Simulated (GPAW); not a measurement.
Property calculation of GaCl2

The run: property calculation of GaCl2, multiplicity 2. Method and program: PBE/dzp, UKS, scalar-relativistic datasets (GPAW 26.7.0).

The geometry comes from this level: GFN2-xTB.

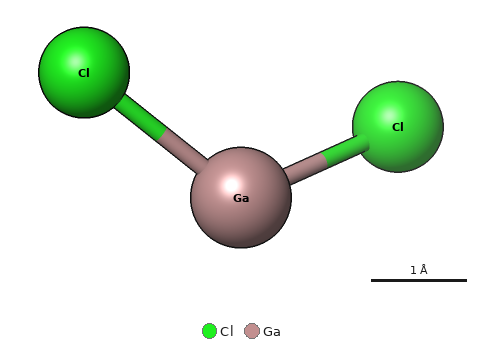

*The structure as given in the input (ball-and-stick view, seen at a tilt). Sticks mark near contacts.*

Bond lengths as drawn: Cl–Ga 2.17 Å.

**Input file (sp.py)**
```python
import numpy as np
from ase.io import read
from ase.units import Debye
from gpaw import GPAW

molecule = read('cl2ga.xyz')
molecule.center(vacuum=4.5)
molecule.set_initial_magnetic_moments([0.333333, 0.333333, 0.333333])

calculator = GPAW(mode='lcao',
                  maxiter=150,
                  xc='PBE',
                  basis='dzp',
                  h=0.18,
                  occupations={'name': 'fermi-dirac', 'width': 0.0, 'fixmagmom': True},
                  symmetry='off',
                  txt='-')
molecule.calc = calculator

energy = molecule.get_potential_energy()
print(f'Energy: {energy:.5f} eV')
forces = molecule.get_forces()
print('Forces (eV/Ang)')
for symbol, f in zip(molecule.symbols, forces):
    print(f'{symbol:2} {f[0]:9.4f} {f[1]:9.4f} {f[2]:9.4f}')
dipole = molecule.get_dipole_moment() / Debye
print(f'Dipole                  {np.linalg.norm(dipole):.3f} D')
print('Moments:', molecule.get_magnetic_moments().round(3))
```

**File cl2ga.xyz**
```
3

Cl     0.525710     1.777770     0.471790
Ga    -0.632720     0.127260    -0.329870
Cl     0.107000    -1.905030    -0.141920
```

Run as:
```bash
python sp.py
```

**What the program printed**
```
__  _  _
 | _ |_)|_||  |
 |__||  | ||/\| - 26.7.0

units:  Angstrom and eV
cores:  1
OpenMP: False

Versions:
  Python: 3.12.14
  ASE:    3.29.0
  Numpy:  2.5.5
  Scipy:  1.18.1
  Libxc:  7.0.0

        _gpaw.cpython-312-aarch64-linux-gnu.so

Input parameters:
  mode=LCAO(),
  basis={'default': 'dzp'},
  h=0.18,
  maxiter=150,
  occupations=Occupations(name='fermi-dirac', width=0.0, fixmagmom=True),
  symmetry=Symmetry(point_group=False, time_reversal=False),
  xc=XC(name='PBE')
         .------------------------.
        /|                        |
       / |                        |
      /  |                        |
     /   |                        |
    /    |                        |
   /     |                        |
  /      |                        |
 *       |          Cl            |
 |       |                        |
 |       |      Ga                |
 |       |       Cl               |
 |       .------------------------.
 |      /                        /
 |     /                        /
 |    /                        /
 |   /                        /
 |  /                        /
 | /                        /
 |/                        /
 *------------------------*

Atoms  # Å, Bohr magnetons
|   | symbol |        x |        y |        z |    initial magnetic moments |
|---|--------|----------|----------|----------|-----------------------------|
| 0 |     Cl | 5.658430 | 8.182800 | 5.301660 | ( 0.0000,  0.0000,  0.3333) |
| 1 |     Ga | 4.500000 | 6.532290 | 4.500000 | ( 0.0000,  0.0000,  0.3333) |
| 2 |     Cl | 5.239720 | 4.500000 | 4.687950 | ( 0.0000,  0.0000,  0.3333) |

Unit cell  # Å
| periodic |         x |         y |        z |   lengths |    angles |
|----------|-----------|-----------|----------|-----------|-----------|
|       no | 10.158430 |  0.000000 | 0.000000 | 10.158430 | 90.000000 |
|       no |  0.000000 | 12.682800 | 0.000000 | 12.682800 | 90.000000 |
|       no |  0.000000 |  0.000000 | 9.801660 |  9.801660 | 90.000000 |

Number of symmetries: 1
Symmetry operations  # r_c * U_cc + t_c -> r_c
|   | kind |            matrix            |
|---|------|------------------------------|
| 0 |  E   |  1, 0, 0,  0, 1, 0,  0, 0, 1 |

BZ-sampling:
  Number of BZ points: 1
  Number of IBZ points: 1

  Monkhorst-Pack size: [1, 1, 1]
  Monkhorst-Pack shift: [0, 0, 0]

K-points  # in reciprocal-cell coordinates
|   |                                coordinates |     weight |
|---|--------------------------------------------|------------|
| 0 | (  0.00000000,   0.00000000,   0.00000000) | 1.00000000 |

basis functions: 39
Spin-components: 2 (collinear spins)
Bands:           12
Projectors:      15
Spin-degeneracy: 1
Datatype:        <class 'float'>

  Storage: CPU
  Wave functions: 7_488 bytes (7_488 per core)

Parallelization:
  kpt:    1
  domain: 1
  band:   1

Density:
  Valence electrons: 17.0
  Components: 2
  Grid points: [56 72 56]
  Charge: 0.0  # |e|

Potential:
  Grid points: [56 72 56]

species:
  Cl:
    name:    Chlorine
    Z:       17.0
    valence: 7
    core:    10
    charge:  0.0  # [|e|]
    file:    Cl.PBE.gz
    compensation charges:
      type: gauss
      rc: 0.25  # [Å]
      lmax: 2
    cutoffs:
      filter: 1.40  # [Å]
      core: 1.49  # [Å]
    projectors
    | kind |    occ | energy [eV] | rcut [Å] |
    |------|--------|-------------|----------|
    |   3s |  2.000 |     -20.689 |    0.794 |
    |   3p |  5.000 |      -8.594 |    0.794 |
    |    s |        |       6.523 |    0.794 |
    |    p |        |      18.617 |    0.794 |
    |    d |        |       0.000 |    0.794 |

    LCAO basis set for Cl:
      Name: dzp
      File: Cl.dzp.basis.gz
      Number of radial functions: 5
      Number of spherical harmonics: 13
        l=0, rc=5.1719 Bohr: 3s-sz confined orbital
        l=1, rc=6.2656 Bohr: 3p-sz confined orbital
        l=0, rc=2.8281 Bohr: 3s-dz split-valence wave
        l=1, rc=3.5156 Bohr: 3p-dz split-valence wave
        l=2, rc=6.2656 Bohr: d-type Gaussian polarization
      Number of RI-basis functions 0

  Ga:
    name:    Gallium
    Z:       31.0
    valence: 3
    core:    28
    charge:  0.0  # [|e|]
    file:    Ga.PBE.gz
    compensation charges:
      type: gauss
      rc: 0.37  # [Å]
      lmax: 2
    cutoffs:
      filter: 2.06  # [Å]
      core: 4.17  # [Å]
    projectors
    | kind |    occ | energy [eV] | rcut [Å] |
    |------|--------|-------------|----------|
    |   4s |  2.000 |      -8.945 |    1.164 |
    |   4p |  1.000 |      -2.580 |    1.164 |
    |    s |        |      18.266 |    1.164 |
    |    p |        |      24.631 |    1.164 |
    |    d |        |       0.000 |    1.164 |

    LCAO basis set for Ga:
      Name: dzp
      File: Ga.dzp.basis.gz
      Number of radial functions: 5
      Number of spherical harmonics: 13
        l=0, rc=7.2656 Bohr: 4s-sz confined orbital
        l=1, rc=10.3438 Bohr: 4p-sz confined orbital
        l=0, rc=4.1406 Bohr: 4s-dz split-valence wave
        l=1, rc=6.0938 Bohr: 4p-dz split-valence wave
        l=2, rc=10.3438 Bohr: d-type Gaussian polarization
      Number of RI-basis functions 0

Reference energy: -77994.570320  # eV

eigensolver:
  <gpaw.new.lcao.eigensolver.LCAOEigensolver object at 0xfd94ca486840>
density mixing:
  MSR1-Mixer
  Pratt-step length: 0.05
  Maximum mixing coefficient: 0.75
  Old densities: 10
  SVD Regularization: 0.005
  Good broyden scale: 1.0
  Trust region scale: 1.0
  Backstep threshold: 4.0
  History deletion threshold: 6.0
  Fourier metric: weight=20.0, sigma=0.015

occupation numbers:
  Fixed magnetic moment: 1.000
  # Zero width

FastPoissonSolver using
    Stencil: 6*3+1=19 point O(h^6) finite-difference Laplacian
    FFT axes: []
    FST axes: [np.int64(0), np.int64(2), np.int64(1)]

xc functional:
  name: PBE with 2 nearest neighbor stencil
interpolation: tri-quintic # 5. degree polynomial

         .------------------------.
        /|                        |
       / |                        |
      /  |                        |
     /   |                        |
    /    |                        |
   /     |                        |
  /      |                        |
 *       |          Cl            |
 |       |                        |
 |       |      Ga                |
 |       |       Cl               |
 |       .------------------------.
 |      /                        /
 |     /                        /
 |    /                        /
 |   /                        /
 |  /                        /
 | /                        /
 |/                        /
 *------------------------*

Atoms  # Å, Bohr magnetons
|   | symbol |        x |        y |        z |    initial magnetic moments |
|---|--------|----------|----------|----------|-----------------------------|
| 0 |     Cl | 5.658430 | 8.182800 | 5.301660 | ( 0.0000,  0.0000,  0.3333) |
| 1 |     Ga | 4.500000 | 6.532290 | 4.500000 | ( 0.0000,  0.0000,  0.3333) |
| 2 |     Cl | 5.239720 | 4.500000 | 4.687950 | ( 0.0000,  0.0000,  0.3333) |

Unit cell  # Å
| periodic |         x |         y |        z |   lengths |    angles |
|----------|-----------|-----------|----------|-----------|-----------|
|       no | 10.158430 |  0.000000 | 0.000000 | 10.158430 | 90.000000 |
|       no |  0.000000 | 12.682800 | 0.000000 | 12.682800 | 90.000000 |
|       no |  0.000000 |  0.000000 | 9.801660 |  9.801660 | 90.000000 |

Number of symmetries: 1
Symmetry operations  # r_c * U_cc + t_c -> r_c
|   | kind |            matrix            |
|---|------|------------------------------|
| 0 |  E   |  1, 0, 0,  0, 1, 0,  0, 0, 1 |

BZ-sampling:
  Number of BZ points: 1
  Number of IBZ points: 1

  Monkhorst-Pack size: [1, 1, 1]
  Monkhorst-Pack shift: [0, 0, 0]

K-points  # in reciprocal-cell coordinates
|   |                                coordinates |     weight |
|---|--------------------------------------------|------------|
| 0 | (  0.00000000,   0.00000000,   0.00000000) | 1.00000000 |

basis functions: 39
Spin-components: 2 (collinear spins)
Bands:           12
Projectors:      15
Spin-degeneracy: 1
Datatype:        <class 'float'>

  Storage: CPU
  Wave functions: 7_488 bytes (7_488 per core)

Parallelization:
  kpt:    1
  domain: 1
  band:   1

Density:
  Valence electrons: 17.0
  Components: 2
  Grid points: [56 72 56]
  Charge: 0.0  # |e|

Potential:
  Grid points: [56 72 56]

species:
  Cl:
    name:    Chlorine
    Z:       17.0
    valence: 7
    core:    10
    charge:  0.0  # [|e|]
    file:    Cl.PBE.gz
    compensation charges:
      type: gauss
      rc: 0.25  # [Å]
      lmax: 2
    cutoffs:
      filter: 1.40  # [Å]
      core: 1.49  # [Å]
    projectors
    | kind |    occ | energy [eV] | rcut [Å] |
    |------|--------|-------------|----------|
    |   3s |  2.000 |     -20.689 |    0.794 |
    |   3p |  5.000 |      -8.594 |    0.794 |
    |    s |        |       6.523 |    0.794 |
    |    p |        |      18.617 |    0.794 |
    |    d |        |       0.000 |    0.794 |

    LCAO basis set for Cl:
      Name: dzp
      File: Cl.dzp.basis.gz
      Number of radial functions: 5
      Number of spherical harmonics: 13
        l=0, rc=5.1719 Bohr: 3s-sz confined orbital
        l=1, rc=6.2656 Bohr: 3p-sz confined orbital
        l=0, rc=2.8281 Bohr: 3s-dz split-valence wave
        l=1, rc=3.5156 Bohr: 3p-dz split-valence wave
        l=2, rc=6.2656 Bohr: d-type Gaussian polarization
      Number of RI-basis functions 0

  Ga:
    name:    Gallium
    Z:       31.0
    valence: 3
    core:    28
    charge:  0.0  # [|e|]
    file:    Ga.PBE.gz
    compensation charges:
      type: gauss
      rc: 0.37  # [Å]
      lmax: 2
    cutoffs:
      filter: 2.06  # [Å]
      core: 4.17  # [Å]
    projectors
    | kind |    occ | energy [eV] | rcut [Å] |
    |------|--------|-------------|----------|
    |   4s |  2.000 |      -8.945 |    1.164 |
    |   4p |  1.000 |      -2.580 |    1.164 |
    |    s |        |      18.266 |    1.164 |
    |    p |        |      24.631 |    1.164 |
    |    d |        |       0.000 |    1.164 |

    LCAO basis set for Ga:
      Name: dzp
      File: Ga.dzp.basis.gz
      Number of radial functions: 5
      Number of spherical harmonics: 13
        l=0, rc=7.2656 Bohr: 4s-sz confined orbital
        l=1, rc=10.3438 Bohr: 4p-sz confined orbital
        l=0, rc=4.1406 Bohr: 4s-dz split-valence wave
        l=1, rc=6.0938 Bohr: 4p-dz split-valence wave
        l=2, rc=10.3438 Bohr: d-type Gaussian polarization
      Number of RI-basis functions 0

Reference energy: -77994.570320  # eV

eigensolver:
  <gpaw.new.lcao.eigensolver.LCAOEigensolver object at 0xfd94c832c6b0>
density mixing:
  MSR1-Mixer
  Pratt-step length: 0.05
  Maximum mixing coefficient: 0.75
  Old densities: 10
  SVD Regularization: 0.005
  Good broyden scale: 1.0
  Trust region scale: 1.0
  Backstep threshold: 4.0
  History deletion threshold: 6.0
  Fourier metric: weight=20.0, sigma=0.015

occupation numbers:
  Fixed magnetic moment: 1.000
  # Zero width

FastPoissonSolver using
    Stencil: 6*3+1=19 point O(h^6) finite-difference Laplacian
    FFT axes: []
    FST axes: [np.int64(0), np.int64(2), np.int64(1)]

xc functional:
  name: PBE with 2 nearest neighbor stencil
interpolation: tri-quintic # 5. degree polynomial

Initialization done in: 4.155 s

convergence criteria:
- Maximum [total energy] change in last 3 cyles: 0.0005 eV / valence electron
- Maximum integral of absolute [dens]ity change: 0.0001 electrons / valence electron
- Maximum integral of absolute [eigenst]ate change: 4e-08 eV^2 / valence electron
maximum number of iterations: 150

SCF iterations
|iter     |     time |      energy | eigst |  dens |  magmom |
|---------|----------|-------------|-------|-------|---------|
|iter:   1| 00:00:04 |   -6.980816 |      c|       |  +0.9994|
|iter:   2| 00:00:05 |   -6.914437 |      c| -0.85 |  +0.9994|
|iter:   3| 00:00:06 |   -6.730774 |      c| -0.88 |  +0.9998|
|iter:   4| 00:00:07 |   -6.742399 |      c| -1.44 |  +0.9999|
|iter:   5| 00:00:08 |   -6.744014 |      c| -1.92 |  +1.0000|
|iter:   6| 00:00:09 |   -6.744227c|      c| -2.51 |  +1.0000|
|iter:   7| 00:00:10 |   -6.744238c|      c| -3.20 |  +1.0000|
|iter:   8| 00:00:11 |   -6.744238c|      c| -3.77 |  +1.0000|
|iter:   9| 00:00:12 |   -6.744238c|      c| -4.49c|  +1.0000|

Converged in 9 steps
SCF loop duration: 7.894 s (0.877 s/step)
Energy contributions relative to reference atoms: (reference = -77994.570320)

Energy contributions:
  Kinetic:          31.512238
  Coulomb:         -27.831954
  Zero:              0.170889
  External:          0.000000
  Xc:              -10.595412
  Entropy:           0.000000
  Spinorbit:         0.000000
  ----------------------------
  Free energy:      -6.744238
  Extrapolated:     -6.744238

dipole moment: (-0.247154, 0.049669, -0.129274)  # |e|*Ang

Total magnetic moment: (0.000000, 0.000000, 1.000000)

Local magnetic moments
|        x |        y |        z |
|----------|----------|----------|
| 0.000000 | 0.000000 | 0.095611 |  # Cl   0
| 0.000000 | 0.000000 | 0.268857 |  # Ga   1
| 0.000000 | 0.000000 | 0.095724 |  # Cl   2

Fermi levels: -5.684, -4.737
Eigenvalues  # (at kpt = [0.000, 0.000, 0.000])
| band index |      eig [eV] | occ [0-1] |      eig [eV] | occ [0-1] |
|------------|---------------|-----------|---------------|-----------|
|          0 |       -20.286 |     1.000 |       -20.077 |     1.000 |
|          1 |       -19.999 |     1.000 |       -19.786 |     1.000 |
|          2 |       -11.442 |     1.000 |       -11.100 |     1.000 |
|          3 |        -9.239 |     1.000 |        -8.914 |     1.000 |
|          4 |        -8.055 |     1.000 |        -7.956 |     1.000 |
|          5 |        -8.037 |     1.000 |        -7.860 |     1.000 |
|          6 |        -7.606 |     1.000 |        -7.529 |     1.000 |
|          7 |        -7.478 |     1.000 |        -7.385 |     1.000 |
|          8 |        -5.684 |     1.000 |        -4.737 |     0.000 |
|          9 |        -2.402 |     0.000 |        -1.896 |     0.000 |
|         10 |        -0.342 |     0.000 |         0.028 |     0.000 |
|         11 |         0.809 |     0.000 |         1.264 |     0.000 |

Gap: 1.701 eV
Transition (v -> c):
  (s=1, k=0, n=7, [0.00, 0.00, 0.00]) -> (s=0, k=0, n=8, [0.00, 0.00, 0.00])
No difference between direct/indirect transitions
vacuum-level: 0.000  # V
Energy: -6.74424 eV

Forces  # eV/Ang
|        x |        y |        z |
|----------|----------|----------|
|  0.42526 |  0.61722 |  0.30241 |  # Cl   0
| -0.71562 |  0.13043 | -0.36942 |  # Ga   1
|  0.28641 | -0.75088 |  0.08415 |  # Cl   2

Force computation time: 0.286  # s
Forces (eV/Ang)
Cl    0.4253    0.6172    0.3024
Ga   -0.7156    0.1304   -0.3694
Cl    0.2864   -0.7509    0.0841
Dipole                  1.361 D
Moments: [0.096 0.269 0.096]
```

**Key numbers**

- outcome: converged
- energy relative to the program's reference atoms: −6.7442 eV
- basis functions: 39
- largest force: 0.816 eV/Å
- dipole moment: 1.36 D
- hardware: 1 thread of Arm Neoverse V1, 24 GiB of memory available, shared host
- wall time: 13 s
- peak memory: 0.83 GiB
